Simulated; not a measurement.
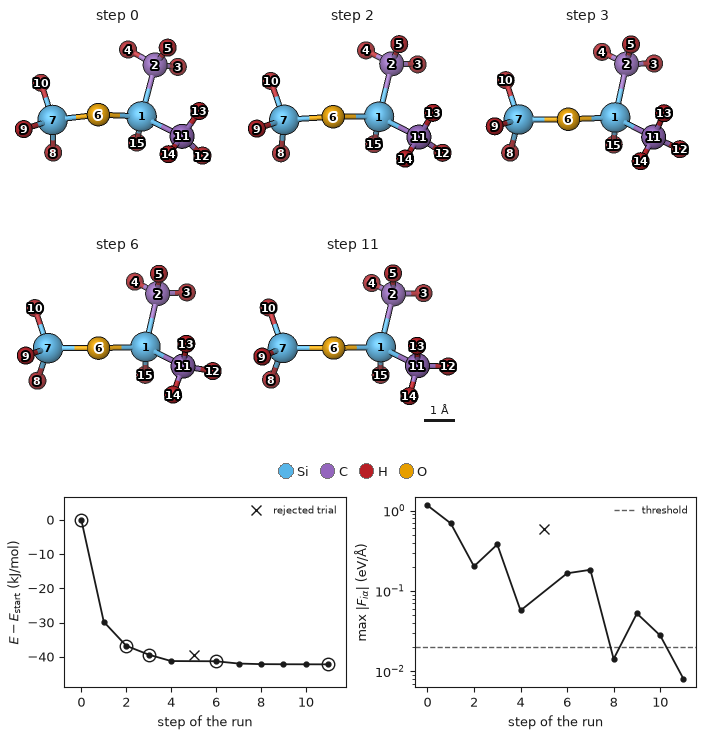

Frames of a relaxation of C2H10OSi2, marked on the history of the run. A ball-and-stick model, seen at a tilt.

The run prepares the start of a later molecular dynamics calculation, from a guessed geometry.

The calculation used an electronic-structure code, RKS PBE-D4/6-31G.

The input:
```yaml
crystal:
  periodic: [false, false, false]
  atoms:
    - { symbol: Si, position_ang: [0.0, 0.0, 0.0] }
    - { symbol: C, position_ang: [0.0, 0.0, 1.87] }
    - { symbol: H, position_ang: [-0.9996, -0.3092, 2.2405] }
    - { symbol: H, position_ang: [0.7676, -0.7111, 2.2405] }
    - { symbol: H, position_ang: [0.232, 1.0203, 2.2405] }
    - { symbol: O, position_ang: [1.5842, 0.0, -0.5594] }
    - { symbol: Si, position_ang: [2.4906, -1.3762, -0.8866] }
    - { symbol: H, position_ang: [1.6598, -2.3521, -1.5857] }
    - { symbol: H, position_ang: [3.6318, -1.0202, -1.7249] }
    - { symbol: H, position_ang: [2.9691, -1.9538, 0.366] }
    - { symbol: C, position_ang: [-0.8808, 1.5259, -0.6227] }
    - { symbol: H, position_ang: [-1.9334, 1.2723, -0.8671] }
    - { symbol: H, position_ang: [-0.8624, 2.3106, 0.1622] }
    - { symbol: H, position_ang: [-0.3704, 1.9025, -1.5336] }
    - { symbol: H, position_ang: [-0.6877, -1.1914, -0.4862] }
basis:
  gaussian: { orbitals: "6-31G" }
hamiltonian:
  xc: pbe
  dispersion: d4
relax:
  f_tol: 0.02
  max_steps: 40
```

Run as
```bash
dft run input.yaml --threads 1 --pin off --max-ram 2048MiB --backend cpu --events-out ev --progress --plain --runs-dir out
```

> What happens along the run?

After 10 accepted moves (11 points after the start) the energy has fallen by 42.2 kJ/mol. Largest force component: 1.2 eV/Å at the start, 0.0081 eV/Å at the end. The line search rejected the trial step at point 5 of the run, counted from 0. The forces were under the threshold at step 8 (counted from 0), but the run went on from there. The atom that moves furthest after the best rigid fit is H13 (0.79 Å). By element the largest moves are H 0.79 Å, O 0.33 Å, Si 0.21 Å, C 0.18 Å. Near-neighbour distances that change, for instance: Si1–Si7 2.980 → 3.298 Å, Si1–H15 1.459 → 1.527 Å, Si7–H10 1.460 → 1.521 Å, Si7–H9 1.460 → 1.512 Å. Bond angles that change, for instance: Si1–O6–Si7 125.0° → 146.5°, O6–Si1–C11 109.5° → 107.3°. Among other motions, groups turn about Si1–C11 by about 35°. The run took 49 s on 1 thread of Arm Neoverse V2, with other jobs on the host, peak memory 0.15 GiB. From step 0 to 2: H8 moves most (0.24 Å), energy −36.8 kJ/mol. From step 2 to 3: H8 moves most (0.20 Å), energy −2.58 kJ/mol. From step 3 to 6: H13 moves most (0.29 Å), energy −1.94 kJ/mol. From step 6 to 11: H13 moves most (0.18 Å), energy −0.90 kJ/mol.

```
step  E − E(0), kJ/mol  largest force component, eV/Å      note
   0              0.00                         1.1604          
   1            -29.79                         0.6946          
   2            -36.80                         0.2025          
   3            -39.38                         0.3791          
   4            -41.26                         0.0571          
   5            -39.54                         0.5948  rejected
   6            -41.32                         0.1659          
   7            -41.98                         0.1834          
   8            -42.16                         0.0143          
   9            -42.19                         0.0525          
  10            -42.20                         0.0280          
  11            -42.22                         0.0081
```

Limits of the set-up: the basis has no polarisation functions, which atoms past neon need.
